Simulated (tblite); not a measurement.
Si32H16: frequency calculation

Si32H16, computed with GFN1-xTB harmonic vibrations, gas phase (tblite 0.8.0).

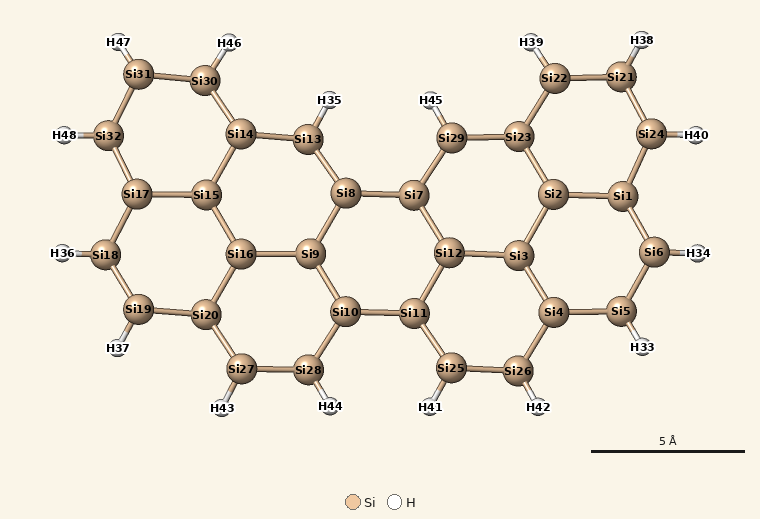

Fig. 1: The structure as given in the input (ball-and-stick view, seen on its broad side; atoms are numbered from 1 in the order of the input).

## Input file
```
{"job": {"kind": "ir", "xc": "GFN1-xTB", "basis": "xTB"}, "charge": 0, "multiplicity": 1}
Si     7.331745    -3.231080    -0.358385
Si     5.370546    -2.076425     0.054371
Si     3.394382    -3.227297    -0.232961
Si     3.421725    -5.478235     0.298426
Si     5.389267    -6.494078    -0.307321
Si     7.266090    -5.411157     0.350224
Si     1.417110     0.225624    -0.305658
Si    -0.513205     1.339898     0.306200
Si    -2.492125     0.232154    -0.138313
Si    -2.476689    -2.038352     0.260866
Si    -0.526731    -3.163716    -0.259917
Si     1.447265    -2.042234     0.139022
Si    -0.672500     3.546935    -0.207428
Si    -2.520427     4.747231     0.393577
Si    -4.483352     3.613699    -0.054871
Si    -4.492256     1.326084     0.234224
Si    -6.464377     4.734731     0.358026
Si    -8.319876     3.587895    -0.350910
Si    -8.319627     1.420554     0.307658
Si    -6.455600     0.224287    -0.299140
Si     9.260649     0.219520    -0.395860
Si     7.315322     1.192480     0.275682
Si     5.371440     0.189954    -0.392577
Si     9.143844    -1.969094     0.234902
Si    -0.399597    -5.380451     0.281069
Si     1.476769    -6.504558    -0.320741
Si    -6.371749    -1.972794     0.321024
Si    -4.460331    -3.036074    -0.279733
Si     3.408325     1.191663     0.207960
Si    -2.624997     6.931958    -0.276859
Si    -4.441042     8.130629     0.396824
Si    -6.277862     6.934794    -0.235364
H      5.376687    -7.899921     0.146395
H      8.496700    -6.113375    -0.065042
H      0.566916     4.297944     0.065312
H     -9.543320     4.303093     0.064674
H     -9.530829     0.706723    -0.147950
H     10.410761     0.873754     0.262143
H      7.244140     2.646155     0.024556
H     10.396424    -2.708766    -0.030577
H     -1.635038    -6.103106    -0.080152
H      1.425502    -7.903530     0.147455
H     -7.557892    -2.716018    -0.146760
H     -4.469460    -4.467084     0.081653
H      3.438808     2.640557    -0.065942
H     -1.329621     7.596739    -0.025223
H     -4.448285     9.454027    -0.263180
H     -7.543988     7.650214     0.030468
```

The first line tells a small driver script what to run in tblite; the rest is the geometry in Å.

Run on 8 CPU threads, shared host.

Run as:
```bash
OMP_NUM_THREADS=8 python <driver script> task.json out
```

## What the program printed
```
mode    cm-1     km/mol
  1       7.0      0.42
  2       7.3      3.17
  3      18.5      6.97
  4      19.5      3.64
  5      22.9      1.22
  6      25.1      0.60
  7      31.6      7.55
  8      39.1      7.02
  9      43.5      3.06
 10      46.9      1.47
 11      48.5      3.97
 12      49.7      5.55
 13      51.9      0.60
 14      52.8      2.52
 15      55.9      0.10
 16      59.1      1.59
 17      63.0      1.66
 18      65.5      2.19
 19      66.5      0.41
 20      68.9      2.11
 21      69.4      0.35
 22      70.5      7.92
 23      72.9      3.24
 24      77.3      8.25
 25      78.4      2.88
 26      80.5      0.17
 27      81.0      0.48
 28      81.7      1.09
 29      85.4      7.95
 30      85.8      2.59
 31      86.2      2.75
 32      88.1      1.80
 33      90.3      2.42
 34      92.0     27.02
 35      97.2      1.94
 36     101.5      7.85
 37     104.0      3.57
 38     105.2      0.98
 39     106.3      4.22
 40     106.8      3.57
 41     111.0      0.92
 42     113.3      3.85
 43     114.4      3.18
 44     116.4      0.47
 45     118.2      3.44
 46     120.2      3.28
 47     122.1      1.56
 48     124.2      2.49
 49     126.9      3.81
 50     132.3      1.07
 51     234.7      3.89
 52     261.6     32.11
 53     296.5      2.86
 54     309.0     17.89
 55     312.3     95.90
 56     314.1     17.25
 57     317.2     49.73
 58     320.7     47.76
 59     327.5     97.04
 60     330.4     21.94
 61     333.5     31.53
 62     337.2     79.78
 63     338.3     38.42
 64     340.0     53.06
 65     344.2     77.74
 66     348.8     50.17
 67     352.2     12.13
 68     353.6     14.55
 69     362.0     14.93
 70     364.5     33.17
 71     366.7     24.23
 72     372.3    128.24
 73     374.4      1.99
 74     389.8      3.19
 75     392.3     10.59
 76     406.8      8.34
 77     414.0    141.08
 78     436.7    114.02
 79     436.9    124.48
 80     451.8     20.34
 81     464.8      2.83
 82     475.5     19.62
 83     488.1      2.02
 84     495.9      0.68
 85     498.9     21.87
 86     502.5     47.93
 87     506.0      7.07
 88     509.1     33.24
 89     511.4      2.23
 90     513.4     10.91
 91     515.7     19.11
 92     523.5     55.53
 93     527.0    207.44
 94     528.2     15.15
 95     531.8      1.68
 96     538.1    119.71
 97     538.9    140.69
 98     539.7     31.39
 99     547.7      2.05
100     551.1     38.60
101     551.9    134.80
102     553.4     90.44
103     558.0      3.28
104     559.5      8.68
105     560.4     57.06
106     563.2     66.74
107     563.6     23.72
108     566.7      3.95
109     569.3     18.55
110     570.4     27.99
111     579.2     23.53
112     580.9     10.31
113     583.7     76.10
114     589.4      1.12
115     598.7     33.96
116     600.3    108.83
117     601.2     13.92
118     605.8     56.10
119     610.1     79.00
120     619.6     10.08
121     633.0    176.14
122     633.2    347.86
123    2032.7     81.67
124    2035.3    113.46
125    2037.6    176.25
126    2037.9     50.13
127    2039.3     82.07
128    2040.8    551.90
129    2041.3    295.08
130    2043.1    147.13
131    2043.9    218.03
132    2045.1    279.99
133    2045.3     18.33
134    2046.1     58.50
135    2047.5     87.70
136    2049.0    105.64
137    2050.6    216.50
138    2053.0    100.84
```

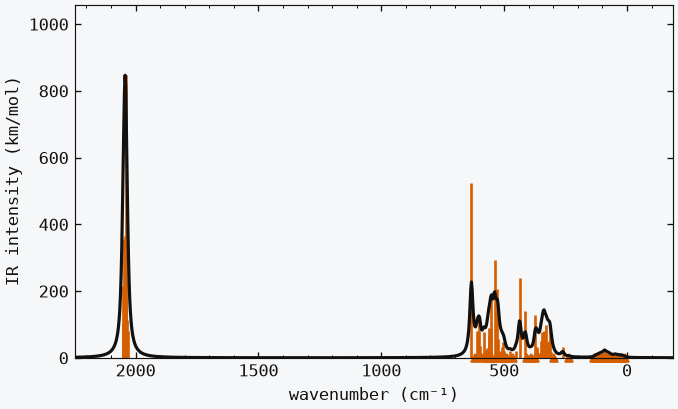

Fig. 2: Harmonic infrared spectrum, unscaled: sticks (degenerate modes added up, dark ones marked on the axis) with a Lorentzian envelope of 16 cm⁻¹ full width, scaled to the tallest stick. 138 modes from 7 to 2053 cm⁻¹, none imaginary. The strongest line is at 2041 cm⁻¹ (847 km/mol).

## Results in brief

```csv
quantity,value
outcome,converged
total energy,−1810.3009 eV
zero-point energy,100.3420 kcal/mol
wall time,6.8 min (CPU time 7.7 min)
peak memory,0.16 GiB
```

Hardware used: 8 threads of Intel Xeon at 2.5 GHz. The machine was shared with other jobs.
